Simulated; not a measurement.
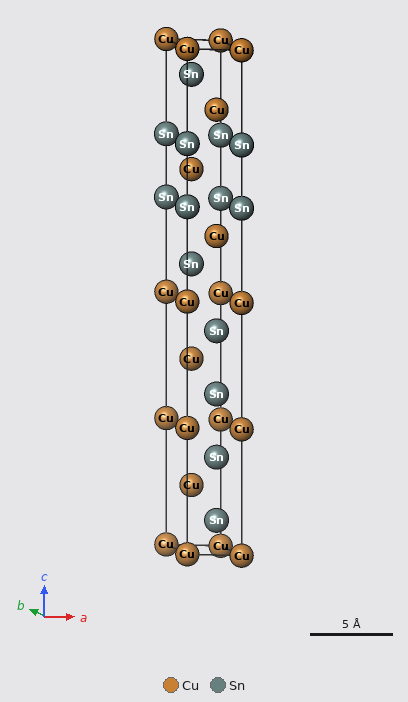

Fig. 1: The input geometry (spheres-only view of the cell of the calculation, seen slightly off an axis).

Geometry relaxation, with input and output: CuSn

- system: CuSn (P-6m2, 16 atoms in the cell)
- method: DFT PBE, scalar-relativistic, plane waves, PAW

The structure was built on a prototype by a generator; it need not be a known phase. The run did not end well. It belongs to a series of runs on one base structure; here: stacking ABABACBC.

Input file
```yaml
crystal:
  lattice:
    - [3.362972726, 0.0, 0.0]
    - [-1.681486363, 2.9124198129, 0.0]
    - [0.0, 0.0, 31.6489104941]
  atoms:
    - { symbol: Cu, position: [0.0, 0.0, 0.0] }
    - { symbol: Sn, position: [0.6666666667, 0.3333333333, 0.0625] }
    - { symbol: Cu, position: [0.3333333333, 0.6666666667, 0.125] }
    - { symbol: Sn, position: [0.6666666667, 0.3333333333, 0.1875] }
    - { symbol: Cu, position: [0.0, 0.0, 0.25] }
    - { symbol: Sn, position: [0.6666666667, 0.3333333333, 0.3125] }
    - { symbol: Cu, position: [0.3333333333, 0.6666666667, 0.375] }
    - { symbol: Sn, position: [0.6666666667, 0.3333333333, 0.4375] }
    - { symbol: Cu, position: [0.0, 0.0, 0.5] }
    - { symbol: Sn, position: [0.3333333333, 0.6666666667, 0.5625] }
    - { symbol: Cu, position: [0.6666666667, 0.3333333333, 0.625] }
    - { symbol: Sn, position: [0.0, 0.0, 0.6875] }
    - { symbol: Cu, position: [0.3333333333, 0.6666666667, 0.75] }
    - { symbol: Sn, position: [0.0, 0.0, 0.8125] }
    - { symbol: Cu, position: [0.6666666667, 0.3333333333, 0.875] }
    - { symbol: Sn, position: [0.3333333333, 0.6666666667, 0.9375] }
basis:
  ecutwfc: 420
kpoints:
  mp_grid: { grid: [12, 12, 2] }
hamiltonian:
  xc: pbe
scf:
  occupations: { method: gaussian, width: 0.1 }
output:
  forces: true
  stress: true
  eigenvalues: true
  populations: true
relax:
  adjacent_minimum: "off"
  f_tol: 0.01
  max_steps: 45
  cell: { stress_tol: 0.05 }
```

Run on 1 thread of Arm Neoverse V1, 24 GiB of memory available, shared host.

Run as:
```bash
dft run input.yaml --threads 1 --pin off --max-ram 2560MiB --backend cpu --events-out ev --progress --plain --runs-dir out
```

Output
```
Engine: dft, aarch64-unknown-linux-gnu
Pseudopotentials: kind: paw
Pseudopotential: Cu, paw, valence charge 19, recommended cutoff 420 eV (normal), Cu.paw
Pseudopotential: Sn, paw, valence charge 14, recommended cutoff 420 eV (normal), Sn.paw
Functional definition: PBE
  parameter kappa = 0.804
  parameter beta = 0.06672455060314922
  exchange = pbe_x(kappa = kappa, mu = beta*pi^2/3)
  correlation = pbe_c(beta = beta)
Crystal: 16 atoms, lattice volume = 309.982 Å³
Basis set: ecut = 420 eV, 6117 PW (Γ), exchange–correlation on 48×48×432 points (8 copies of the dense FFT grid, shifted against one another)
Bands: 159, of which v1, the nominal top of the filled ones, is band 132 counted from 1 (131 counted from 0)
Symmetry: 12 space group operations
Space group: P-6m2 (ITA 187), of the structure as read, at distance tolerance 6.8e-5 Å
k-points: 38 of 288 (time reversal used)
Non-local potential: Cu, projectors of the file, l = 0: 3, l = 1: 2, l = 2: 3, l = 3: 1
Non-local potential: Sn, projectors of the file, l = 0: 2, l = 1: 2, l = 2: 2, l = 3: 2
PAW form: soft (Blöchl's): semilocal exchange-correlation on the pseudo side does not see the compensation charge
PAW one-centre angular grid: Cu, 590 points (default); XC on 64 Gauss nodes
PAW one-centre angular grid: Sn, 590 points (default); XC on 64 Gauss nodes
Initial density: superposition of atomic densities (neutral atoms: chi_scale 0, normalization atom), corrected by the library's trained network
Initial wavefunctions: pseudopotential atomic-orbital guess
Functional: x = pbe(κ = 0.804, μ = 0.2195149727645171), c = pbe(β = 0.06672455060314922)
SCF iter   1: F=—  HF=-101192.532377 eV  |F-HF|=—  |Δ(HF+E_count)|=         —  Δρ=1.70e-3  dr2=4.87e-2  ethr=1.77e-3  ⟨swp⟩=5.8  Hψ=23238  notcnv=0  defer=182
preconditioner: auto → Kerker (q_TF=auto, 2.656 Å⁻¹)  [metal: Δε(μ)=0.016 eV  Ē_g=14.800 eV  σ=0.100 eV  W_gap=0.09  n_scr=116 (ndim 8)  ℏωp=29.8 eV  f_vac=0.000  D(μ)=6.31/eV (n_scr^D=18)]
SCF iter   2: F=—  HF=-101192.531667 eV  |F-HF|=—  |Δ(HF+E_count)|=   7.11e-4  Δρ=8.21e-4  dr2=2.61e-2  ethr=1.84e-5  ⟨swp⟩=1.8  Hψ=7824  notcnv=0  defer=230
SCF iter   3: F=—  HF=-101192.531635 eV  |F-HF|=—  |Δ(HF+E_count)|=   3.23e-5  Δρ=9.21e-4  dr2=9.63e-3  ethr=9.89e-6  ⟨swp⟩=1.2  Hψ=5317  notcnv=0  defer=230
SCF iter   4: F=—  HF=-101192.531013 eV  |F-HF|=—  |Δ(HF+E_count)|=   6.21e-4  Δρ=2.28e-4  dr2=9.17e-4  ethr=3.65e-6  ⟨swp⟩=2.0  Hψ=6585  notcnv=0  defer=230
SCF iter   5: F=—  HF=-101192.531026 eV  |F-HF|=—  |Δ(HF+E_count)|=   1.29e-5  Δρ=6.99e-5  dr2=1.91e-4  ethr=3.47e-7  ⟨swp⟩=1.0  Hψ=5308  notcnv=0  defer=230
SCF iter   6: F=—  HF=-101192.531035 eV  |F-HF|=—  |Δ(HF+E_count)|=   9.07e-6  Δρ=2.95e-5  dr2=2.80e-5  ethr=7.25e-8  ⟨swp⟩=1.0  Hψ=5308  notcnv=0  defer=230
SCF iter   7: F=—  HF=-101192.531016 eV  |F-HF|=—  |Δ(HF+E_count)|=   1.90e-5  Δρ=2.12e-5  dr2=7.54e-6  ethr=1.06e-8  ⟨swp⟩=1.1  Hψ=5338  notcnv=0  defer=230
SCF iter   8: F=—  HF=-101192.531016 eV  |F-HF|=—  |Δ(HF+E_count)|=   1.10e-8  Δρ=2.36e-5  dr2=1.33e-6  ethr=2.86e-9  ⟨swp⟩=2.2  Hψ=9311  notcnv=0  defer=230
SCF iter   9: F=—  HF=-101192.531016 eV  |F-HF|=—  |Δ(HF+E_count)|=   2.78e-7  Δρ=3.45e-6  dr2=1.35e-7  ethr=5.04e-10  ⟨swp⟩=2.0  Hψ=10170  notcnv=0  defer=230
SCF iter  10: F=-101192.531016 eV  HF=-101192.531016 eV  |F-HF|=9.84e-9  |Δ(HF+E_count)|=   1.25e-9  Δρ=1.45e-6  dr2=1.16e-8  ethr=3.79e-11  ⟨swp⟩=10.7  Hψ=27703  notcnv=0
SCF 1 converged in 10 iterations: F = -101192.531016 eV  dr2 = 1.16e-8
  greatest PAW one-centre occupation: 1.000 electrons in one spin orbital (limit 2), on the Cu atom at site 4 (counted from 0), in its partial waves of l = 0
relax step   1: F+E_penalty+E_count = -101192.53101589 eV  Δ(F+E_penalty+E_count) = +0.000e0 eV  max|allowed force component| = 5.084e-2 eV/Å  Δτ_max = 0.0000 Å  P = +0.544 GPa  Ω = 309.982 Å³  (10 SCF iters, dr2 threshold 1.00e-7 eV, accepted)
Crystal: 16 atoms, lattice volume = 311.746 Å³
Basis set: ecut = 420 eV, 6155 PW (Γ), exchange–correlation on 48×48×432 points (8 copies of the dense FFT grid, shifted against one another)
Initial density: handed on by an earlier stage of this run
Initial wavefunctions: those handed on with the density
iter 1 solved again at ethr=1.19e-5 eV; its pass at ethr=3.10e-3 eV (dr2=3.15e-2 eV) is discarded
SCF iter   1: F=—  HF=-101192.561710 eV  |F-HF|=—  |Δ(HF+E_count)|=         —  Δρ=3.94e-3  dr2=3.17e-2  ethr=1.19e-5  ⟨swp⟩=2.3  Hψ=27333  notcnv=0
preconditioner: auto → Kerker (q_TF=auto, 2.654 Å⁻¹)  [metal: Δε(μ)=0.010 eV  Ē_g=14.769 eV  σ=0.100 eV  W_gap=0.06  n_scr=116 (ndim 8)  ℏωp=29.7 eV  f_vac=0.000  D(μ)=7.22/eV (n_scr^D=20)]
SCF iter   2: F=—  HF=-101192.554583 eV  |F-HF|=—  |Δ(HF+E_count)|=   7.13e-3  Δρ=1.95e-3  dr2=1.09e-2  ethr=1.19e-5  ⟨swp⟩=2.0  Hψ=6888  notcnv=0
SCF iter   3: F=—  HF=-101192.551957 eV  |F-HF|=—  |Δ(HF+E_count)|=   2.63e-3  Δρ=1.05e-3  dr2=3.17e-3  ethr=4.11e-6  ⟨swp⟩=2.1  Hψ=10660  notcnv=0
SCF iter   4: F=—  HF=-101192.551425 eV  |F-HF|=—  |Δ(HF+E_count)|=   5.31e-4  Δρ=2.43e-4  dr2=1.02e-3  ethr=1.20e-6  ⟨swp⟩=2.0  Hψ=10606  notcnv=0
SCF iter   5: F=—  HF=-101192.551338 eV  |F-HF|=—  |Δ(HF+E_count)|=   8.75e-5  Δρ=6.61e-5  dr2=9.12e-5  ethr=3.85e-7  ⟨swp⟩=1.0  Hψ=6042  notcnv=0
SCF iter   6: F=—  HF=-101192.551334 eV  |F-HF|=—  |Δ(HF+E_count)|=   3.91e-6  Δρ=2.48e-5  dr2=9.07e-6  ethr=3.45e-8  ⟨swp⟩=1.1  Hψ=6044  notcnv=0
```

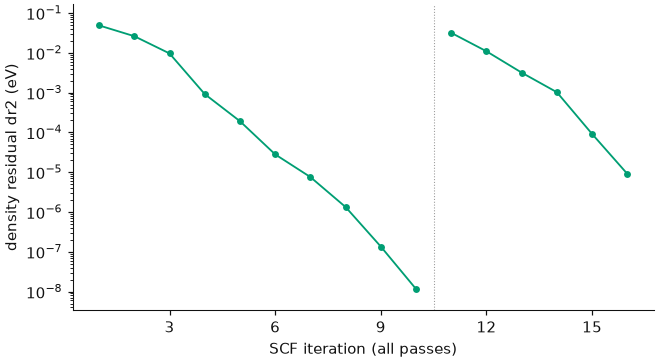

Fig. 2: Convergence of the self-consistent field: density residual dr2 against the SCF iteration. Dotted lines part the SCF passes that the log prints in full.

What the run reported

```csv
quantity,value
outcome,stopped at the time limit
space group (tolerance 0.01 Å),P-6m2 (187)
wall time,8.9 min
peak memory,1.5 GiB
```

The run was cut off by its time limit, so the output is incomplete.
